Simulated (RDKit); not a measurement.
# CH4O3Si: geometry relaxation

The run: geometry relaxation of CH4O3Si, SMILES O=CO[SiH2]O. Method and program: UFF (RDKit 2026.09.1).

The geometry comes from this level: GFN2-xTB.

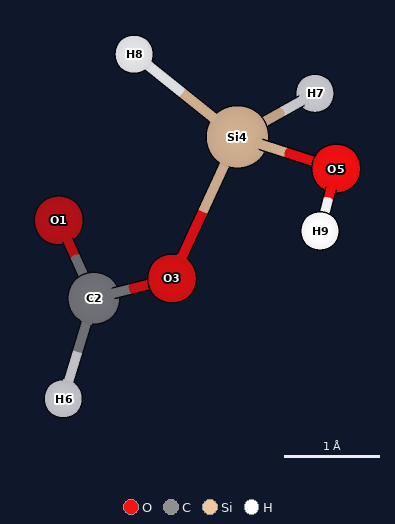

Fig. 1: The input geometry (ball-and-stick view, seen at a tilt; atoms are numbered from 1 in the order of the input).

Input (ff.py)
```python
import json
import numpy as np
from rdkit import Chem
from rdkit.Chem import AllChem

mol = Chem.MolFromMolFile("mol.sdf", removeHs=False)
symbols = [a.GetSymbol() for a in mol.GetAtoms()]
start = mol.GetConformer().GetPositions().copy()

ff = AllChem.UFFGetMoleculeForceField(mol)
e0 = ff.CalcEnergy()
print(f"start   E = {e0:.5f} kcal/mol")
path, flag, n = [], 1, 0
while flag and n < 2000:
    flag = ff.Minimize(maxIts=50, forceTol=0.0001)
    n += 50
    path.append((n, ff.CalcEnergy(), mol.GetConformer().GetPositions().tolist()))
    print(f"{n:5d}   E = {path[-1][1]:.5f} kcal/mol")
print("converged" if flag == 0 else "iteration limit reached")
final = mol.GetConformer().GetPositions()
for a, p in zip(symbols, final):
    print(f"{a:<2} {p[0]:11.5f} {p[1]:11.5f} {p[2]:11.5f}")
print(f"energy gained {e0 - path[-1][1]:.4f} kcal/mol")
json.dump(dict(symbols=symbols, start=start.tolist(), start_energy=e0, energy=path[-1][1], final=final.tolist(), path=path, success=flag == 0), open("results.json", "w"))
```

File mol.sdf
```

     RDKit          3D

  9  8  0  0  0  0  0  0  0  0999 V2000
    0.5644    2.2163    0.2520 O   0  0  0  0  0  0  0  0  0  0  0  0
   -0.2203    1.5185    0.8190 C   0  0  0  0  0  0  0  0  0  0  0  0
   -0.4508    0.2577    0.5607 O   0  0  0  0  0  0  0  0  0  0  0  0
    0.3412   -0.6167   -0.6347 Si  0  0  0  0  0  4  0  0  0  0  0  0
   -0.4270   -2.0342   -0.6410 O   0  0  0  0  0  0  0  0  0  0  0  0
   -0.8588    1.8706    1.6502 H   0  0  0  0  0  0  0  0  0  0  0  0
    0.0856   -0.0399   -1.9385 H   0  0  0  0  0  0  0  0  0  0  0  0
    1.7326   -0.7281   -0.2189 H   0  0  0  0  0  0  0  0  0  0  0  0
   -0.7669   -2.4443    0.1512 H   0  0  0  0  0  0  0  0  0  0  0  0
  2  1  2  0
  3  2  1  0
  4  3  1  0
  5  4  1  0
  6  2  1  0
  7  4  1  0
  8  4  1  0
  9  5  1  0
M  END
$$$$
```

Run on 1 thread of Arm Neoverse V2, 24 GiB of memory available, shared host.

Launched with:
```bash
python ff.py
```

Log
```
start   E = 26.66710 kcal/mol
   50   E = 1.56076 kcal/mol
converged
O      0.74945     2.15085     0.40347
C     -0.29600     1.61823     0.86410
O     -0.67503     0.32521     0.49826
Si     0.24559    -0.65901    -0.61150
O     -0.53145    -2.17589    -0.81172
H     -0.91298     2.17332     1.55716
H      0.33314     0.02090    -1.91241
H      1.59971    -0.86692    -0.07645
H     -0.51241    -2.58680     0.08910
energy gained 25.1063 kcal/mol
```

Summary

```tsv
quantity	value
outcome	converged
total energy	0.002487 hartree
peak memory	0.073 GiB
```

The RDKit run behind this (9 atoms in its input) took 0.16 s (wall time) on one thread of Arm Neoverse V2. The machine was shared with other jobs.
